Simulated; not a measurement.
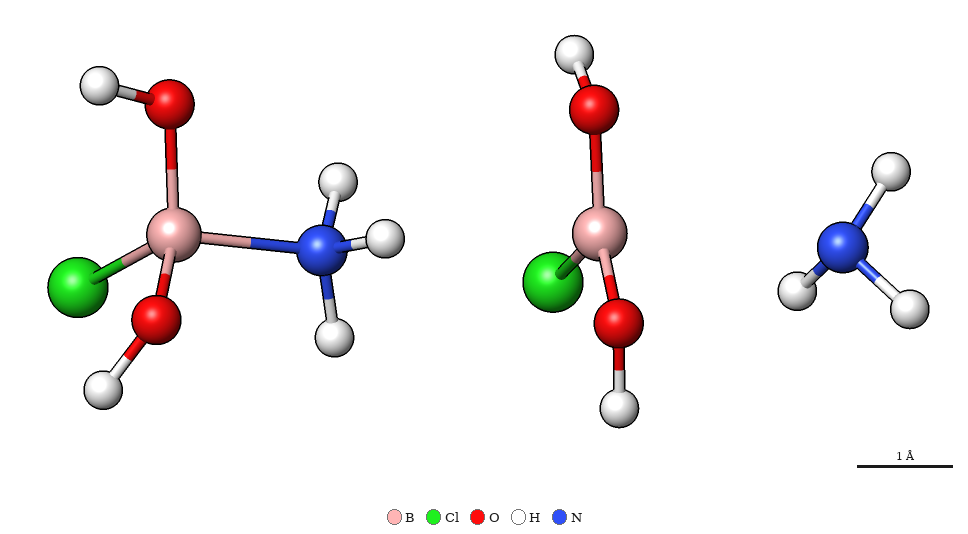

Two geometries of BNH5O2Cl, drawn at one scale. One is the start of a relaxation, the other its converged end. A ball-and-stick model, seen at a tilt.

Theory: RKS B3LYP/def2-SVP. (no spin polarisation; force threshold 0.03 eV/Å; at most 50 steps)

Which of the two is the end point?

The left one is the relaxed one. The run was meant to prepare an end point of a later path (reaction) calculation, from a guessed geometry; whether the relaxed structure still is that end point isn't judged here. The energy falls by 0.356 eV in 25 accepted moves (29 points after the start). The largest force component goes from 0.57 to 0.021 eV/Å. The line search rejected the trial steps at points 2, 15, 19, 25 of the run, counted from 0. The atom that moves furthest after the best rigid fit is an H atom (0.97 Å). By element the largest moves are H 0.97 Å, O 0.77 Å, B 0.73 Å, N 0.39 Å, Cl 0.26 Å. Some distances before and after: B–N 2.750 → 1.669 Å, B–Cl 1.850 → 1.932 Å, B–O 1.349 → 1.409 Å, H–N 1.038 → 1.022 Å. New bonds form, among them: B–N (2.75 → 1.67 Å). Among the angles between lasting bonds that change: Cl–B–O 119.3° → 111.0°, Cl–B–O 119.3° → 115.5°, O–B–O 120.5° → 117.4°. Cost: 40 s on 2 threads of Intel(R) Xeon(R) 6975P-C (Granite Rapids), on a shared host, peak memory 0.22 GiB.

Limits of the set-up: the start holds two separate molecules, 2.6 Å apart at their closest, whose relative position is a soft coordinate and is computed without a dispersion correction.
